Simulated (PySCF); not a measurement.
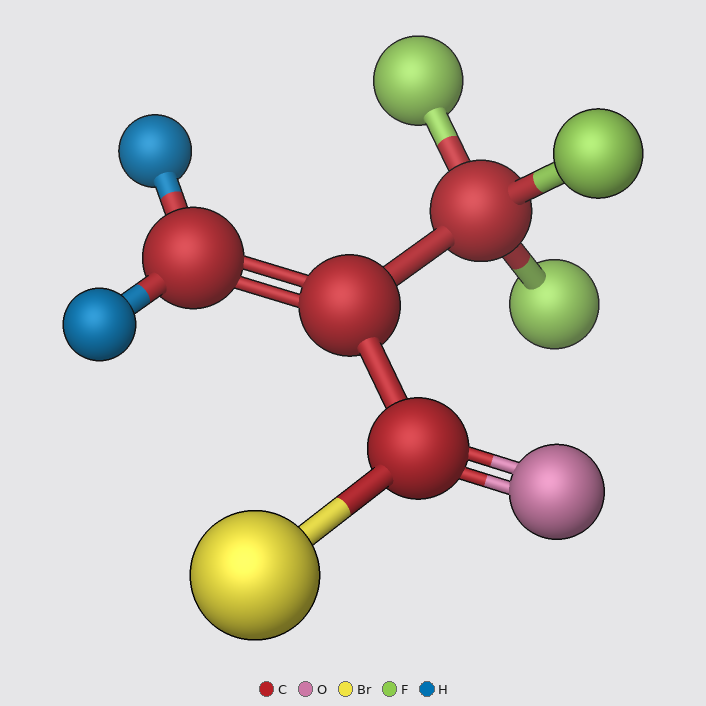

The picture shows a molecular structure as a ball-and-stick model. Double and triple bonds are drawn as two and three sticks.

Computed geometry: GFN2-xTB optimisation. No frequency run is at hand to confirm it as a minimum.

Describe the molecule.

The molecule is C4H2BrF3O. Its SMILES string is `C=C(C(=O)Br)C(F)(F)F`. It has no ring. Among its groups: alkene, C–F bond, C–Br bond. This geometry has Cs symmetry. Coordination: 3 C trigonal planar; 1 C tetrahedral.

The parts below concern this one geometry. Atoms keep their numbers from picture to picture.

**Geometry**

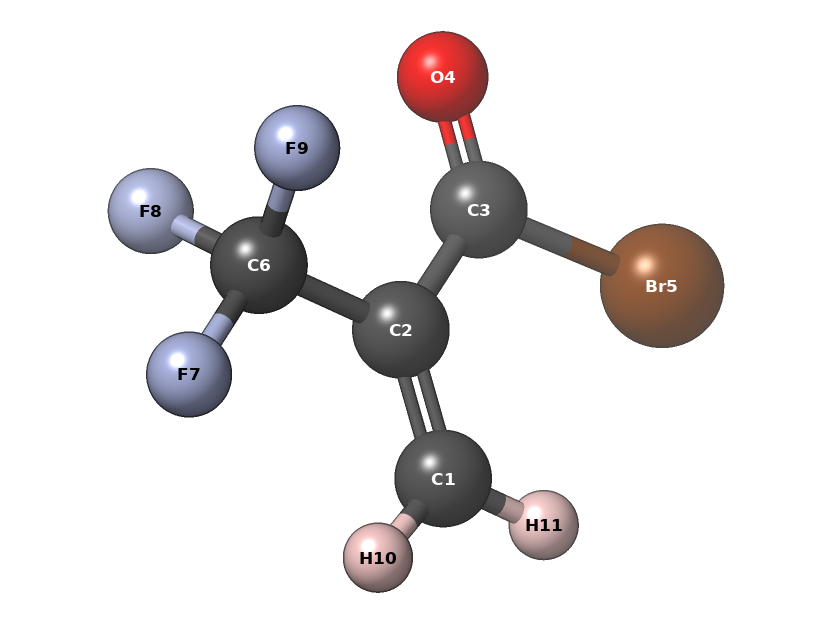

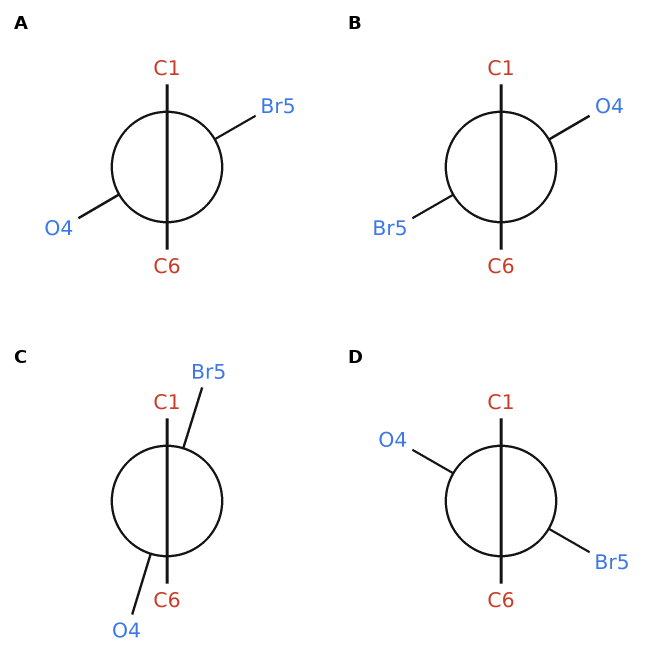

Distant atoms are faded towards the background colour. Bonds that would overlap in a projection are set slightly apart. No frequency run is at hand to confirm it as a minimum.

Which Newman projection shows the view along C2–C3, with C2 in front?

Answer. C. The torsion angle C6–C2–C3–Br5 is 180°, antiperiplanar (anti).

**Electronic properties**

No frequency run is at hand to confirm it as a minimum. Level of theory: B3LYP/pcJ-1 (pcSseg-1 on Br), gas phase (PySCF 2.14.0).

What does the calculation give?

- dipole moment: 3.65 D
- HOMO energy (Kohn–Sham orbital): −8.31 eV
- LUMO energy (Kohn–Sham orbital): −3.14 eV
- HOMO–LUMO gap: 5.17 eV

**Spin–spin coupling**

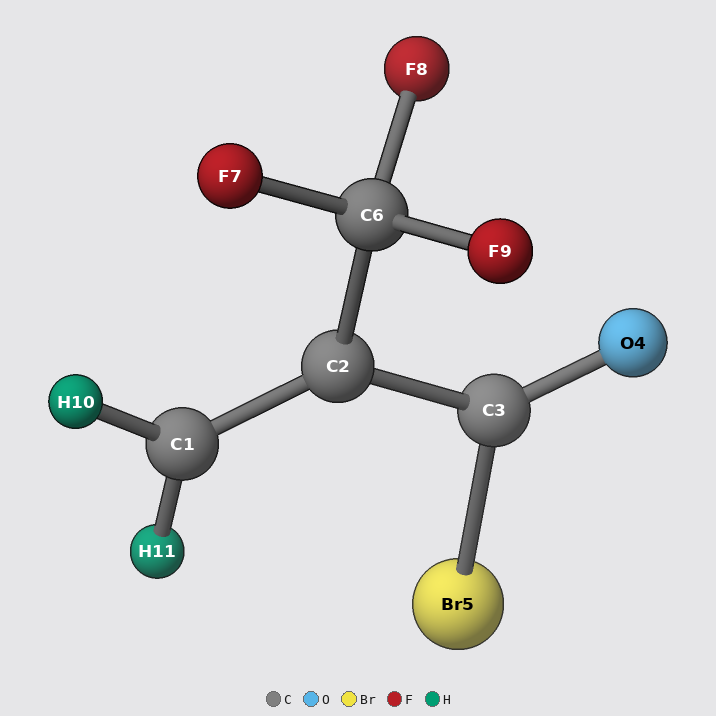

No frequency run is at hand to confirm it as a minimum. Level of theory: B3LYP/pcJ-1 (pcSseg-1 on Br) indirect spin-spin coupling, non-relativistic, gas phase (PySCF 2.14.0). Isotopes: 13C, 19F, 1H, 17O.

Give the spin–spin coupling constants of these pairs, with the number of bonds between them: C6/F7, C6/F8, C2/F9, C2/F8, C2/F7, F7/F9, F8/F9, C1/F9, C1/F8, C1/F7, C3/F9, C3/F7.

```csv
pair,bonds apart,J (Hz)
"C6, F7",1,−337.5
"C6, F8",1,−349.5
"C2, F9",2,31.6
"C2, F8",2,31.6
"C2, F7",2,27.6
"F7, F9",2,69.6
"F8, F9",2,85.9
"C1, F9",3,2.4
"C1, F8",3,2.3
"C1, F7",3,4.1
"C3, F9",3,−2.2
"C3, F7",3,5.5
```

Density functionals are unreliable for couplings to fluorine, so those rows may be far off.

**Quadrupole coupling**

No frequency run is at hand to confirm it as a minimum. Electric field gradients from the ground-state density, B3LYP/pcJ-1 (pcSseg-1 on Br) (PySCF 2.14.0), non-relativistic apart from any core potentials.

Give the largest field-gradient component, the quadrupole coupling constant and the asymmetry for 17O at O4 (Q = −25.6 mb), 79Br at Br5 (Q = 313 mb), 2H at H10 (Q = 2.86 mb), 2H at H11 (Q = 2.86 mb).

```csv
atom,V_zz (a.u.),e²qQ/h (MHz),η
O4,−1.548,9.31,0.53
Br5,6.686,491.7,0.21
H10,0.311,0.209,0.02
H11,0.308,0.207,0.02
```

The geometry is semi-empirical. Around Br such bond lengths and angles can be off by a tenth of an ångström or more and by several degrees, and values that hang on the shape move with them.

The PySCF run behind this (11 atoms in its input) took 2.9 min of wall time on one thread (processor not recorded).
